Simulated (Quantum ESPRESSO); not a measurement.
# Electron bands of PbBrCl

A single layer of PbBrCl with a hexagonal cell, 3.2 Å from its lowest to its highest nuclei; a = 4.430 Å in the plane. These bands were taken from a PBE calculation by Quantum ESPRESSO (a plane-wave cutoff of 1034 eV). Dots are the computed points. Zero is the top of the valence band.

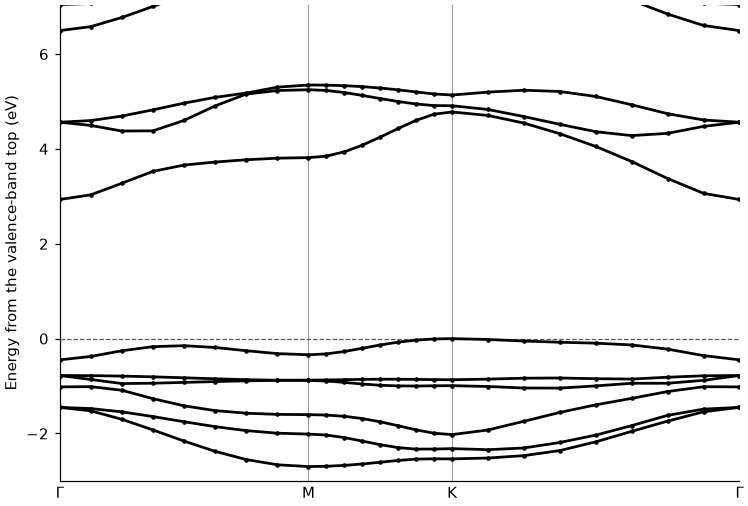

Along this path the valence-band top lies at K and the conduction-band bottom at Γ. That makes an indirect gap of 2.93 eV. Vertical transitions start at 3.38 eV, at Γ. The uppermost valence band stands alone and spans 0.4 eV. A gap of 0.3 eV parts them from the next set. PBE as a rule gives too small a gap, so the measured one is probably larger. Spin–orbit coupling is left out.

| point | highest filled (eV) | lowest empty (eV) | difference (eV) |
| --- | --- | --- | --- |
| Γ | −0.45 | 2.93 | 3.38 |
| M | −0.34 | 3.82 | 4.16 |
| K | 0.00 | 4.78 | 4.78 |

Measured cost of this study's runs, whether or not they are used above (Quantum ESPRESSO's pw.x, PBE, PbBrCl, 3 atoms, cutoff 76 Ry), all on 4 MPI ranks of Arm Neoverse V1, shared host:

| run | k-mesh | wall time |
| --- | --- | --- |
| SCF | 9×9×1 | 34 s |
| bands at fixed density | – | 21 s |

Each time is that of one step. Some steps read the files of earlier runs, which need not all be listed here.

[This study's Quantum ESPRESSO runs used version 7.5.]
